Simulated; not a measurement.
**Run report: Al, single-point calculation**

System: Al (8 atoms in the cell).
Method: DFT PBE, scalar-relativistic, plane waves, PAW, no spin polarisation.

The structure was built on a prototype by a generator; it need not be a known phase. It belongs to a series of runs on one base structure; here: stacking ABCBACBC, relaxed, on a denser mesh.

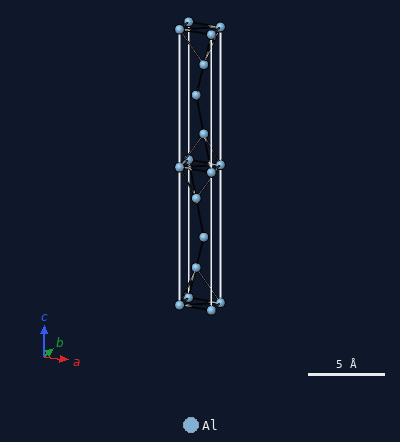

Fig. 1: The input geometry (ball-and-stick view of the cell of the calculation, seen slightly off an axis). Near neighbours in the crystal (not all of them lie inside the picture): Al has 12 Al at 2.85 to 2.87 Å.

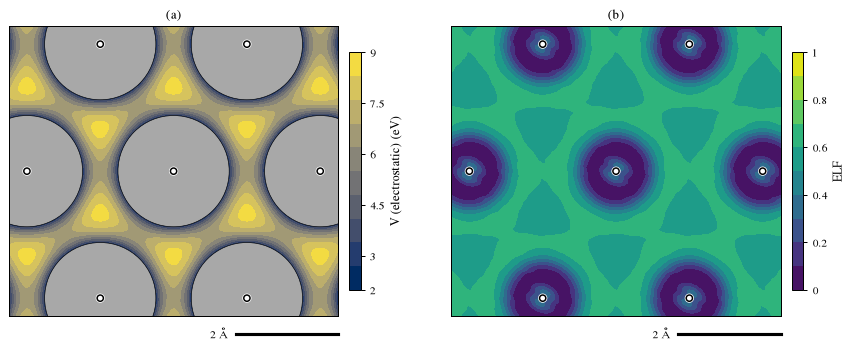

Fig. 2: (a) electrostatic potential (local pseudopotential plus Hartree) felt by an electron; (b) electron localisation function on the (001) plane of the conventional cell. Circles mark the nuclei in the plane (Al). Grey discs, where drawn, cover atomic cores. Outside the cores the potential energy rises away from the atoms and is highest about 1.6 Å from the nearest atoms; outside the discs it spans about 6 eV, and its zero is arbitrary. In a PAW calculation such maps are meaningful between the atoms, not at the nuclei.

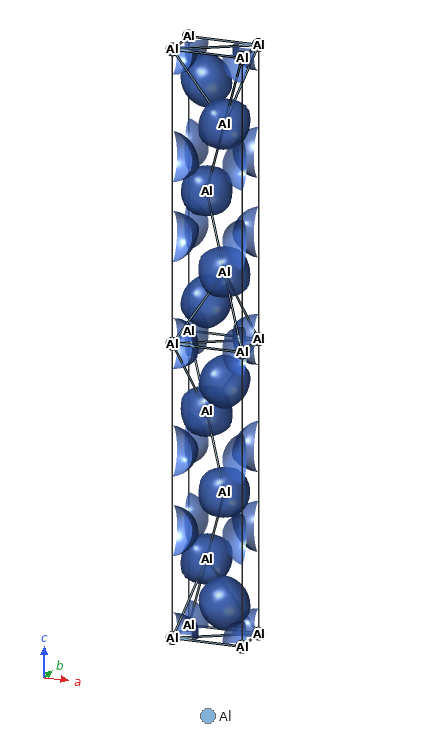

Fig. 3: Isosurface of the ELF at 0.45 (blue), seen slightly off an axis. Core shells and regions of very low density are left out. Sticks mark near contacts. The outline is the cell set on symmetry axes. Profiles from the grid: Al–Al (2.85 Å): the ELF peaks at about 0.65 between the atoms.

The input that produced these results follows, with the program's output.

**Input file**
```yaml
crystal:
  lattice:
    - [2.8623144459, 0.0, 0.0]
    - [-1.431157223, 2.4788370238, 0.0]
    - [0.0, 0.0, 18.6316900609]
  atoms:
    - { symbol: Al, position: [0.0, 0.0, 0.0] }
    - { symbol: Al, position: [0.3333333333, 0.6666666667, 0.1243690918] }
    - { symbol: Al, position: [0.6666666667, 0.3333333333, 0.25] }
    - { symbol: Al, position: [0.3333333333, 0.6666666667, 0.3756309082] }
    - { symbol: Al, position: [0.0, 0.0, 0.5] }
    - { symbol: Al, position: [0.6666666667, 0.3333333333, 0.6243690918] }
    - { symbol: Al, position: [0.3333333333, 0.6666666667, 0.75] }
    - { symbol: Al, position: [0.6666666667, 0.3333333333, 0.8756309082] }
basis:
  ecutwfc: 420
kpoints:
  mp_grid: { grid: [30, 30, 6] }
hamiltonian:
  xc: pbe
scf:
  occupations: { method: gaussian, width: 0.1 }
output:
  forces: true
  stress: true
  eigenvalues: true
  write_density: true
  write_potential: true
  elf: true
  volumetric_format: npy
```

Run as:
```bash
dft run input.yaml --threads 1 --pin off --max-ram 2560MiB --backend cpu --events-out ev --progress --plain --runs-dir out
```

**Log**
```
Engine: dft, x86_64-unknown-linux-gnu
Pseudopotentials: kind: paw
Pseudopotential: Al, paw, valence charge 3, recommended cutoff 420 eV (normal), Al.paw
Functional definition: PBE
  parameter kappa = 0.804
  parameter beta = 0.06672455060314922
  exchange = pbe_x(kappa = kappa, mu = beta*pi^2/3)
  correlation = pbe_c(beta = beta)
Crystal: 8 atoms, lattice volume = 132.196 Å³
Basis set: ecut = 420 eV, 2607 PW (Γ), exchange–correlation on 40×40×250 points (8 copies of the dense FFT grid, shifted against one another)
Bands: 20, of which v1, the nominal top of the filled ones, is band 12 counted from 1 (11 counted from 0)
Symmetry: 24 space group operations
Space group: P63/mmc (ITA 194), of the structure as read, at distance tolerance 5.1e-5 Å
k-points: 364 of 5400
Non-local potential: Al, projectors of the file, l = 0: 2, l = 1: 2, l = 2: 1
PAW form: soft (Blöchl's): semilocal exchange-correlation on the pseudo side does not see the compensation charge
PAW one-centre angular grid: Al, 110 points (default); XC on 64 Gauss nodes
Initial density: superposition of atomic densities (neutral atoms: chi_scale 0, normalization atom), corrected by the library's trained network
Initial wavefunctions: pseudopotential atomic-orbital guess
Functional: x = pbe(κ = 0.804, μ = 0.2195149727645171), c = pbe(β = 0.06672455060314922)
SCF iter   1: F=—  HF=-4299.980164 eV  |F-HF|=—  |Δ(HF+E_count)|=         —  Δρ=7.18e-4  dr2=5.52e-4  ethr=1.77e-3  ⟨swp⟩=6.6  Hψ=42882  notcnv=0  defer=19
preconditioner: auto → Kerker (q_TF=auto, 2.053 Å⁻¹)  [metal: Δε(μ)=0.005 eV  Ē_g=7.343 eV  σ=0.100 eV  W_gap=0.03  n_scr=12 (ndim 8)  ℏωp=15.8 eV  f_vac=0.000  D(μ)=3.05/eV (n_scr^D=12)]
SCF iter   2: F=—  HF=-4299.980482 eV  |F-HF|=—  |Δ(HF+E_count)|=   3.18e-4  Δρ=4.21e-4  dr2=1.96e-4  ethr=2.30e-6  ⟨swp⟩=2.0  Hψ=12651  notcnv=0  defer=28
SCF iter   3: F=—  HF=-4299.980530 eV  |F-HF|=—  |Δ(HF+E_count)|=   4.79e-5  Δρ=4.74e-5  dr2=3.68e-6  ethr=8.18e-7  ⟨swp⟩=1.9  Hψ=10362  notcnv=0  defer=28
SCF iter   4: F=—  HF=-4299.980539 eV  |F-HF|=—  |Δ(HF+E_count)|=   9.41e-6  Δρ=1.57e-5  dr2=3.42e-7  ethr=1.53e-8  ⟨swp⟩=1.5  Hψ=8273  notcnv=0  defer=28
iter 5 did not close the SCF: its close was put off for the readings that it lacked (scf_convergence_deferred on its scf_iter line)
SCF iter   5: F=-4299.980539 eV  HF=-4299.980539 eV  |F-HF|=5.07e-10  |Δ(HF+E_count)|=   1.46e-8  Δρ=2.27e-6  dr2=6.64e-9  ethr=1.42e-9  ⟨swp⟩=1.7  Hψ=9520  notcnv=0  defer=28
SCF iter   6: F=-4299.980539 eV  HF=-4299.980539 eV  |F-HF|=8.91e-11  |Δ(HF+E_count)|=  5.46e-12  Δρ=3.42e-7  dr2=2.06e-10  ethr=2.76e-11  ⟨swp⟩=8.2  Hψ=38709  notcnv=0
SCF 1 converged in 6 iterations: F = -4299.980539 eV  dr2 = 2.06e-10
  greatest PAW one-centre occupation: 0.449 electrons in one spin orbital (limit 2), on the Al atom at site 6 (counted from 0), in its partial waves of l = 0
SCF converged after 6 iterations
Free energy (F): -4299.980539 eV
Harris-Foulkes:  -4299.980539 eV  (|F-HF|=8.91e-11)
Internal energy: -4299.965283 eV  (E = F + TS)
E sigma→0 (E₀):  -4299.972911 eV
Entropy (-TS):   -0.015256 eV (-1.907 meV/atom)
Fermi energy:    7.932228 eV
--- Per-component energies (eV) ---
  E_band       = 84.305597
  E_kinetic    = 181.876032
  E_local      = 78.937248  (includes V_loc(G=0)·N_el)
  E_nonlocal   = 82.616783
  E_hartree    = 0.833891
  E_xc         = -317.769094
  E_vxc        = -231.535346  (∫ρ·V_xc dr)
  E_paw        = -3738.663246  (= ΣΔE_a)
  E_vpaw       = -29.256871  (= ΣTr[D̂ρ^β])
  E_aug_tail   = -0.000018  (compensation charges beyond the density's cutoff)
  E_ewald      = -587.796879
  E_smearing   = -0.015256  (= −TS)
  E_closure    = 0.000000  (closes the sum)
  Σ components = -4299.980539   (vs F -4299.980539, Δ=0.00e0)
--- Forces (eV/Å), atoms counted from 1 ---
  atom   1  Al    -0.00000000     0.00000000     0.00000000
  atom   2  Al    -0.00000000    -0.00000000    -0.00037633
  atom   3  Al    -0.00000000    -0.00000000     0.00000000
  atom   4  Al    -0.00000000    -0.00000000     0.00037633
  atom   5  Al     0.00000000     0.00000000     0.00000000
  atom   6  Al     0.00000000     0.00000000    -0.00037633
  atom   7  Al     0.00000000     0.00000000     0.00000000
  atom   8  Al     0.00000000     0.00000000     0.00037633
  max |Σ_I F_I| component: 1.16e-17 eV/Å
--- Stress (GPa, compression-positive) ---
       -0.226326      -0.000000       0.000000
       -0.000000      -0.226326       0.000000
        0.000000       0.000000       0.444188
  P = ⅓ Tr σ = -0.0028 GPa (-0.028 kbar)
--- Band table (eV; the first three rows and the last of 364) ---
  k-point 0: bands = ["-3.1898", "-2.7895", "-2.7377", "-1.4969", "-1.4910", "0.5793", "0.6139", "3.3657", "3.5931", "7.0940", "7.1241", "11.4197", "11.4250", "16.2729", "16.2955", "18.5508", "18.5508", "18.6389", "18.6389", "18.8651"]
  k-point 1: bands = ["-3.1780", "-2.8959", "-2.6079", "-1.7633", "-1.2018", "0.1921", "1.0229", "2.9344", "4.0452", "6.4550", "7.7824", "10.6595", "12.2010", "15.4496", "17.1195", "18.5601", "18.5601", "18.6475", "18.6475", "18.7905"]
  k-point 2: bands = ["-3.1426", "-3.0011", "-2.4322", "-2.0095", "-0.8870", "-0.1898", "1.4703", "2.4280", "4.6140", "5.8209", "8.4744", "9.9136", "12.9947", "14.6212", "17.9466", "18.5880", "18.5880", "18.6667", "18.6667", "18.7169"]
  k-point 363: bands = ["4.6552", "4.6552", "4.7015", "4.7015", "4.7511", "4.7511", "5.2873", "5.2873", "5.5055", "5.5055", "5.6461", "5.6461", "6.6088", "6.6088", "7.1537", "7.1537", "7.7760", "7.7760", "9.5697", "9.5697"]
```

**Results in brief**

- outcome: converged
- space group (tolerance 0.01 Å): P6₃/mmc (194)
- electrons treated: 24
- free energy: −4299.9805 eV
- Fermi energy: 7.932 eV
- gap on the k-point mesh: none (metallic)
- pressure: 0.00 GPa
- largest force (length of the vector): under 0.001 eV/Å
- hardware: 1 thread of Intel Xeon @ 2.50GHz (Skylake/Cascade Lake), 189 GiB of memory available, shared host
- wall time: 2.7 min
- peak memory: 0.92 GiB
